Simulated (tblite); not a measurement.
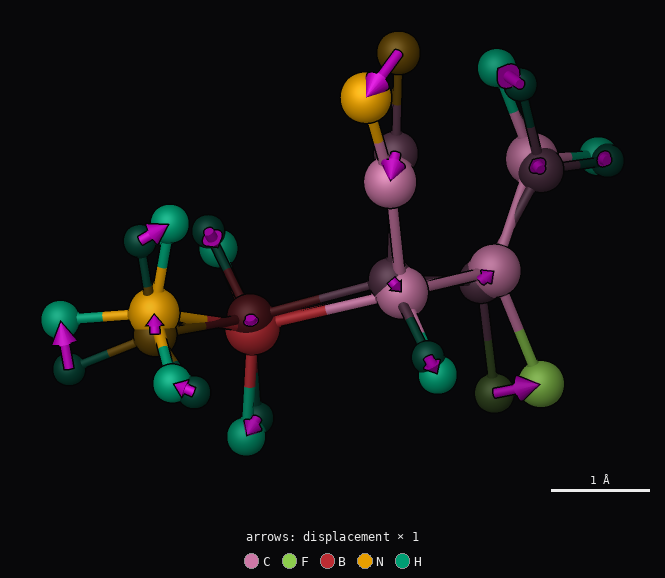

A relaxation of C4H8BFN2. The starting structure is drawn faded, the final one solid; purple arrows show the displacements, at their true length. The two geometries are superimposed by the best rigid fit.

Style: ball-and-stick. Shown from a free direction.

The calculation used GFN2-xTB geometry optimisation, gas phase in tblite. 

### Describe the change and its energy.

After 108 geometry steps the energy has fallen by 0.586 eV. The atom that moves furthest after the best rigid fit is an N atom (0.67 Å). Largest moves by element: N 0.67 Å, F 0.53 Å, H 0.52 Å, C 0.34 Å, B 0.14 Å. Near-neighbour distances that change, for instance: B–C 1.571 → 1.680 Å, B–N 1.539 → 1.636 Å, C–C 1.468 → 1.425 Å, C–H 1.103 → 1.074 Å. Bond angles that change, for instance: C–C–C 117.6° → 128.4°, C–C–N 178.7° → 171.9°, C–B–N 111.7° → 105.5°.

Cost: the GFN2-xTB geometry optimisation behind this (16 atoms in its input) took 1.1 s of wall time on one thread of Arm Neoverse N1, with a peak memory of 0.18 GiB. The host was shared with other jobs.
